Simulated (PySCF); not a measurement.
## Electronic structure of AlCl in real space

```yaml
atoms:
  - { symbol: Al, position_ang: [0.0000, 0.0000, -1.2209] }
  - { symbol: Cl, position_ang: [0.0000, 0.0000, 0.9421] }
```

Theory: PySCF, PBE0/6-311G(d,p), non-relativistic, at a bond length of 2.163 Å.

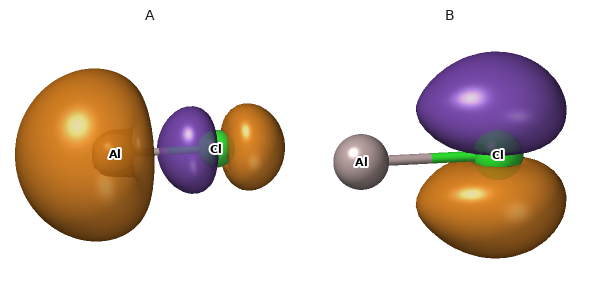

Figure 1. Two frontier orbitals, each drawn at the value that holds 80 % of its norm (orange and purple are the two phases), in no order; of a degenerate pair one member is drawn.

Question: Label each orbital by symmetry, say whether it is occupied, and order them by energy.

Answer: Orbital B: π, occupied, −9.26 eV; mainly on Cl (95 %).
Orbital A: σ, occupied, −7.14 eV; mainly on Al (85 %).

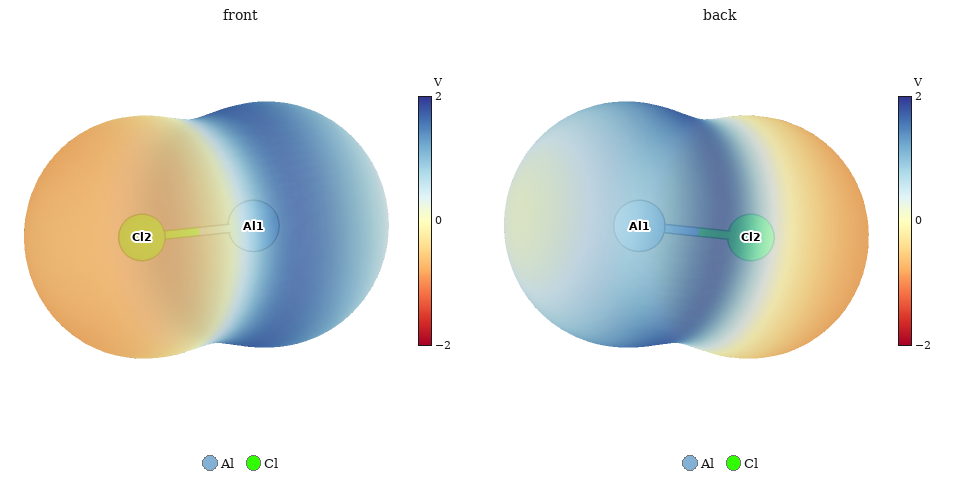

Figure 2. The molecular electrostatic potential painted on the density surface at 0.002 e/bohr³, seen from the front and from behind; red is negative and blue positive.

Question: Which sites attract a positive test charge, and which a negative one?

Answer: A positive charge is drawn to the negative regions and a negative charge to the positive ones. The most negative region (about −0.7 V) lies over Cl2, the most positive (about +1.7 V) over Al1.

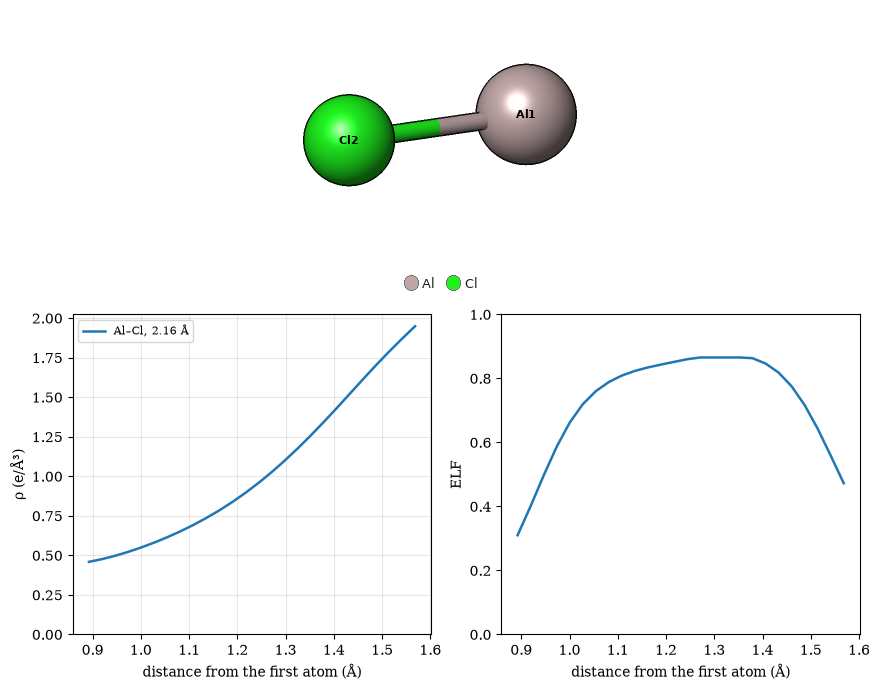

Figure 3. Electron density and electron localisation function along straight lines between neighbouring atoms. The curves leave out the atomic cores. The structure is drawn too.

Question: What can be read from the curves?

Answer: Al–Cl (2.16 Å): ρ at the midpoint is about 0.65 e/Å³; the ELF peaks at about 0.85 in the valence shell of Cl, 0.9 Å from its nucleus, and is about 0.80 at the midpoint.
